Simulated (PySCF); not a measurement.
## What a change does: excited-state calculation on C5H9FO3

System: C5H9FO3, SMILES CO[C@](C)(F)COC=O.
Method of the first run: TDDFT BP86/pcSseg-1, vertical, gas phase, core orbitals frozen in the response (PySCF 2.14.0).

The geometry comes from this level: GFN2-xTB. Text and figures count atoms from 1; the logs count them from 0 in places.

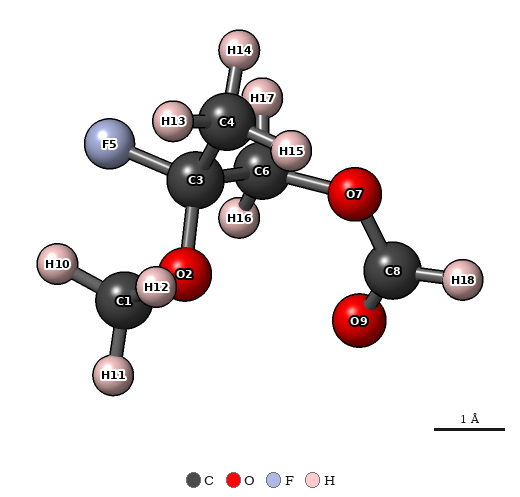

**Figure 1.** The structure as given in the input (ball-and-stick view, seen at a tilt; atoms are numbered from 1 in the order of the input). Bond lengths as drawn: C–C 1.52 to 1.54 Å, C–F 1.40 Å, C–H 1.09 to 1.10 Å and C–O 1.19 to 1.42 Å.

## Input file, the first run
```
{"job": {"kind": "uv", "xc": "BP86", "basis": "pcSseg-1", "nstates": 3, "ntriplets": 5, "tda": false, "scf": {"damp": 0.3}}, "charge": 0, "multiplicity": 1}
C     -2.042212    -0.760867     0.579254
O     -0.680380    -0.782063     0.180491
C     -0.342096    -0.032202    -0.920671
C     -0.716869     1.444506    -0.861078
F     -0.981331    -0.575269    -2.047050
C      1.164572    -0.239069    -1.156830
O      1.907770     0.437225    -0.153262
C      2.603779    -0.302640     0.700065
O      2.729880    -1.487580     0.694645
H     -2.700659    -0.948688    -0.271827
H     -2.143336    -1.567314     1.301681
H     -2.305801     0.188307     1.053872
H     -1.797638     1.559088    -0.852227
H     -0.318584     1.948878    -1.736549
H     -0.288951     1.883322     0.035551
H      1.383706    -1.310947    -1.120599
H      1.439409     0.175267    -2.129302
H      3.079980     0.376363     1.427419
```

The first line tells a small driver script what to run in PySCF; the rest is the geometry in Å.

Launched with:
```bash
OMP_NUM_THREADS=1 python <driver script> task.json out
```

Hardware: 1 CPU thread, shared host.

## Output (the first run)
```
final grid: 149616 points
cycle   1  E = -521.1555760661  dE =  1.229e+00  |g| = 1.220e+00  |ddm| = 3.651e+00
cycle   2  E = -520.0491456432  dE =  1.106e+00  |g| = 2.649e+00  |ddm| = 2.786e+00
cycle   3  E = -521.3328200772  dE = -1.284e+00  |g| = 6.639e-01  |ddm| = 2.286e+00
cycle   4  E = -521.4153053122  dE = -8.249e-02  |g| = 1.842e-01  |ddm| = 5.049e-01
cycle   5  E = -521.4200354719  dE = -4.730e-03  |g| = 7.715e-02  |ddm| = 1.341e-01
cycle   6  E = -521.4211731000  dE = -1.138e-03  |g| = 1.932e-02  |ddm| = 5.586e-02
cycle   7  E = -521.4212273834  dE = -5.428e-05  |g| = 7.728e-03  |ddm| = 1.562e-02
cycle   8  E = -521.4212376038  dE = -1.022e-05  |g| = 1.773e-03  |ddm| = 6.385e-03
cycle   9  E = -521.4212381533  dE = -5.496e-07  |g| = 6.185e-04  |ddm| = 1.663e-03
cycle  10  E = -521.4212382175  dE = -6.412e-08  |g| = 2.063e-04  |ddm| = 5.285e-04
cycle  11  E = -521.4212382194  dE = -1.903e-09  |g| = 1.685e-04  |ddm| = 2.102e-04
cycle  12  E = -521.4212382250  dE = -5.621e-09  |g| = 1.256e-05  |ddm| = 1.070e-04
cycle  13  E = -521.4212382250  dE = -2.160e-11  |g| = 9.220e-06  |ddm| = 1.969e-05
converged SCF energy = -521.4212382250

Static polarisability (au): isotropic 66.009, principal 60.280 64.181 73.567

Singlet excitations
state   eV       nm        f      main configurations
  1   5.7933    214.0   0.00290   H-1->L 0.78, H->L 0.19
  2   5.9376    208.8   0.00119   H->L 0.80, H-1->L 0.20
  3   6.7015    185.0   0.02073   H-2->L 0.63, H-3->L 0.35

Triplet excitations (Tamm-Dancoff, eV): 5.3488 5.6840 6.0354 6.7966 7.4207
```

For the second run the input was changed thus:
```diff
-"xc": "BP86"
+"xc": "KT3"
-"nstates": 3
-"ntriplets": 5
+"nstates": 25
+"ntriplets": 2
-"scf": {"damp": 0.3}
```

Predict how the results change.

The total energies belong to different methods, so their difference says nothing on which is more stable or more accurate. The LUMO goes from −1.03 to −0.87 eV. The dipole moment goes from 3.05 to 2.97 D. The lowest excitation goes from 5.79 to 6.01 eV. The strongest computed line goes from 6.70 to 8.03 eV (the strongest in each run, whichever transition that is). The functional changes from BP86 to KT3. The SCF takes 16 iterations against 13.

## Output (the second run)
```
coarse grid: 15360 points
cycle   1  E = -528.2367245585  dE =  1.268e+00  |g| = 1.304e+00  |ddm| = 3.640e+00
cycle   2  E = -527.0779501571  dE =  1.159e+00  |g| = 2.703e+00  |ddm| = 3.168e+00
cycle   3  E = -528.4498849274  dE = -1.372e+00  |g| = 6.626e-01  |ddm| = 2.619e+00
cycle   4  E = -528.5353920136  dE = -8.551e-02  |g| = 1.920e-01  |ddm| = 5.444e-01
cycle   5  E = -528.5410764176  dE = -5.684e-03  |g| = 6.839e-02  |ddm| = 1.358e-01
cycle   6  E = -528.5420300604  dE = -9.536e-04  |g| = 1.775e-02  |ddm| = 5.481e-02
cycle   7  E = -528.5420811432  dE = -5.108e-05  |g| = 6.573e-03  |ddm| = 1.484e-02
cycle   8  E = -528.5420888293  dE = -7.686e-06  |g| = 1.792e-03  |ddm| = 5.827e-03
final grid: 149616 points
cycle   9  E = -528.6906898806  dE = -2.665e-04  |g| = 3.326e-02  |ddm| = 6.976e-02
cycle  10  E = -528.6901615397  dE =  5.283e-04  |g| = 6.471e-02  |ddm| = 6.443e-02
cycle  11  E = -528.6908577874  dE = -6.962e-04  |g| = 4.860e-03  |ddm| = 4.683e-02
cycle  12  E = -528.6908617077  dE = -3.920e-06  |g| = 2.298e-03  |ddm| = 4.264e-03
cycle  13  E = -528.6908626240  dE = -9.163e-07  |g| = 6.540e-04  |ddm| = 1.779e-03
cycle  14  E = -528.6908627069  dE = -8.287e-08  |g| = 1.738e-04  |ddm| = 6.041e-04
cycle  15  E = -528.6908627124  dE = -5.499e-09  |g| = 5.244e-05  |ddm| = 1.509e-04
cycle  16  E = -528.6908627129  dE = -5.277e-10  |g| = 1.389e-05  |ddm| = 4.598e-05
converged SCF energy = -528.6908627129

Static polarisability (au): isotropic 65.591, principal 59.770 63.895 73.109

Singlet excitations
state   eV       nm        f      main configurations
  1   6.0064    206.4   0.00336   H-1->L 0.63, H->L 0.34
  2   6.0575    204.7   0.00075   H->L 0.66, H-1->L 0.34
  3   6.8961    179.8   0.02231   H-2->L 0.60, H-3->L 0.37
  4   7.2920    170.0   0.00073   H->L+1 0.97
  5   7.3861    167.9   0.00210   H-1->L+1 0.99
  6   7.5656    163.9   0.01569   H->L+2 0.34, H-3->L 0.31, H-4->L 0.15
  7   7.7108    160.8   0.02824   H->L+2 0.56, H-4->L 0.19
  8   7.8115    158.7   0.00789   H-1->L+2 0.94
  9   7.9228    156.5   0.02816   H->L+3 0.69, H-4->L 0.21
 10   7.9592    155.8   0.00763   H-1->L+3 0.88
 11   7.9859    155.3   0.03448   H-2->L+1 0.74, H->L+3 0.10, H-4->L 0.09
 12   8.0262    154.5   0.04540   H-4->L 0.24, H-5->L 0.22, H-2->L+1 0.20
 13   8.2549    150.2   0.01918   H-5->L 0.46, H->L+4 0.20, H-6->L 0.18
 14   8.3446    148.6   0.01572   H->L+4 0.51, H-1->L+4 0.22, H-6->L 0.21
 15   8.3760    148.0   0.01006   H-1->L+4 0.67, H->L+4 0.13, H-2->L+2 0.11
 16   8.3999    147.6   0.03270   H-2->L+2 0.71, H-6->L 0.19
 17   8.5272    145.4   0.02542   H-3->L+1 0.52, H-6->L 0.15
 18   8.5578    144.9   0.01909   H-3->L+1 0.43, H-6->L 0.14
 19   8.5995    144.2   0.00373   H-2->L+3 0.93
 20   8.7405    141.9   0.01058   H->L+5 0.83
 21   8.7899    141.1   0.00536   H-1->L+5 0.95
 22   8.8548    140.0   0.00452   H->L+6 0.89
 23   8.9256    138.9   0.00287   H-3->L+2 0.70, H-1->L+6 0.22
 24   8.9486    138.6   0.01863   H-1->L+6 0.73, H-3->L+2 0.21
 25   8.9985    137.8   0.00342   H-2->L+4 0.81, H-7->L 0.12

Triplet excitations (Tamm-Dancoff, eV): 5.4665 5.7718
```

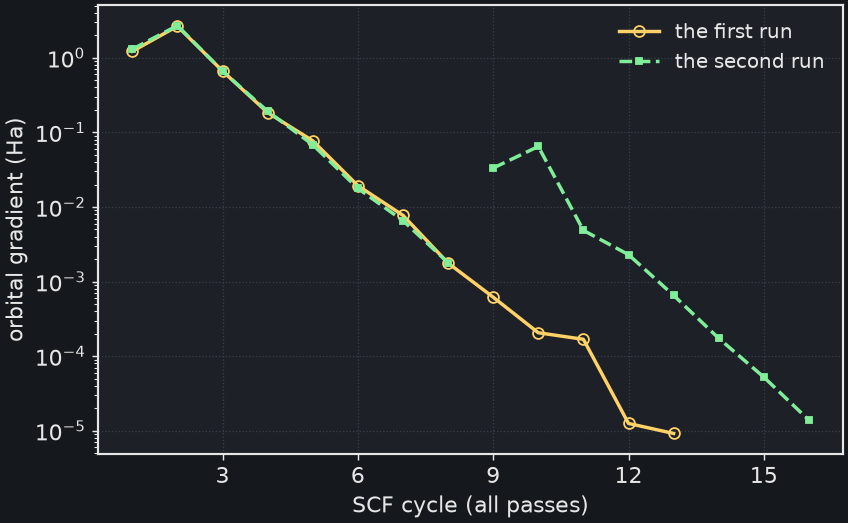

**Figure 2.** Convergence of the two runs: orbital gradient against the SCF cycle. A break in a curve parts two SCF passes (coarse and final grid). The first run takes 13 cycles in all, and the second run takes 16.

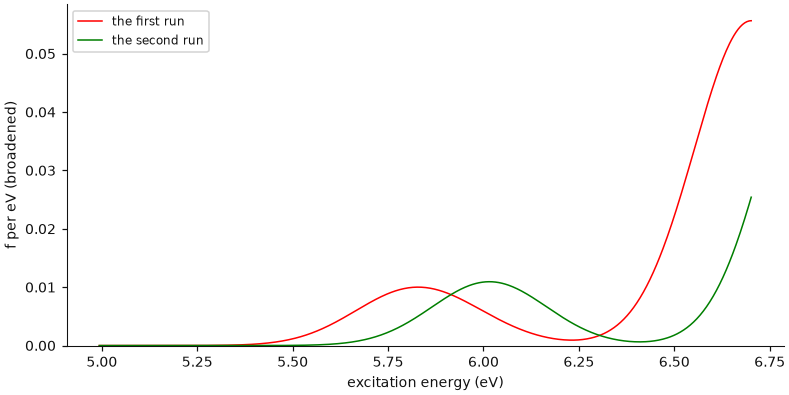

**Figure 3.** Absorption of the two runs from their computed states, each broadened by a Gaussian of 0.35 eV full width; the range ends where the shorter list of states ends.

## The two runs side by side

| quantity | the first run | the second run |
| --- | --- | --- |
| outcome | converged | converged |
| total energy (hartree) | −521.421238 | −528.690863 |
| HOMO (eV) | −6.74 | −6.78 |
| LUMO (eV) | −1.03 | −0.87 |
| dipole moment (D) | 3.05 | 2.97 |
| lowest excitation (eV) | 5.79 | 6.01 |
| SCF iterations | 13 | 16 |
| strongest computed line (eV) | 6.70 | 8.03 |
| basis functions | 198 | 198 |
| wall time (shared host) | 2 min | 3.1 min |
